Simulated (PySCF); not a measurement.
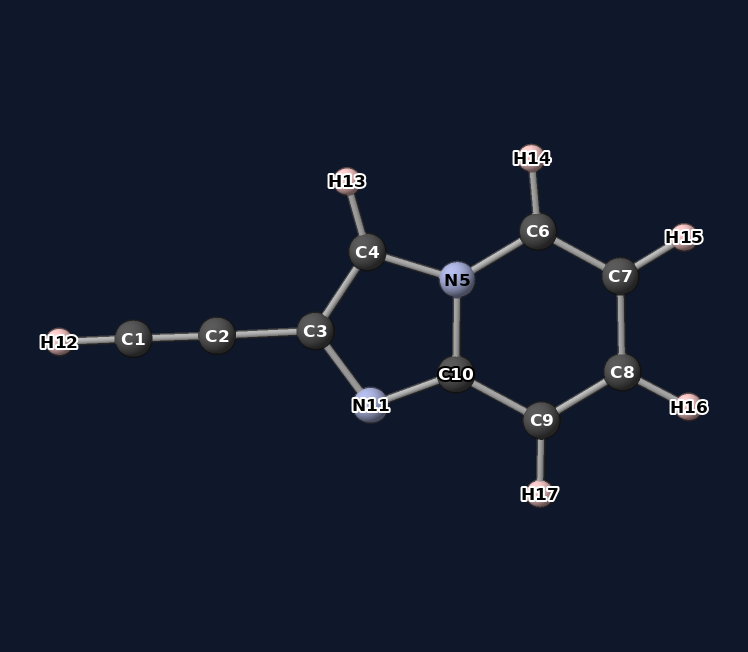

The questions are on isotropic NMR shieldings of the C atoms. The computed structure is the end point of a PBE0-D3(BJ)/def2-SVP optimisation. No frequency run is at hand to confirm it as a minimum. Properties computed with GIAO PBE0/pcSseg-1 NMR shielding, non-relativistic, IEF-PCM dimethylsulfoxide (PySCF 2.14.0).

### Which C atom is the most shielded (lowest chemical shift)?

C2 (103.1 ppm).

### Which C atom is the least shielded (highest chemical shift)?

C10 (36.5 ppm).

### How wide is the range of C shifts?

66.6 ppm.

List the isotropic NMR shieldings of the C atoms.

```csv
atom,σ (ppm)
C1,95.6
C2,103.1
C3,53.9
C4,58.9
C6,52.2
C7,64.4
C8,51.9
C9,61.4
C10,36.5
```

Timing: the PBE0/pcSseg-1 NMR shielding run behind this (17 atoms in its input) took 1.7 min (wall time) on one thread (processor not recorded).
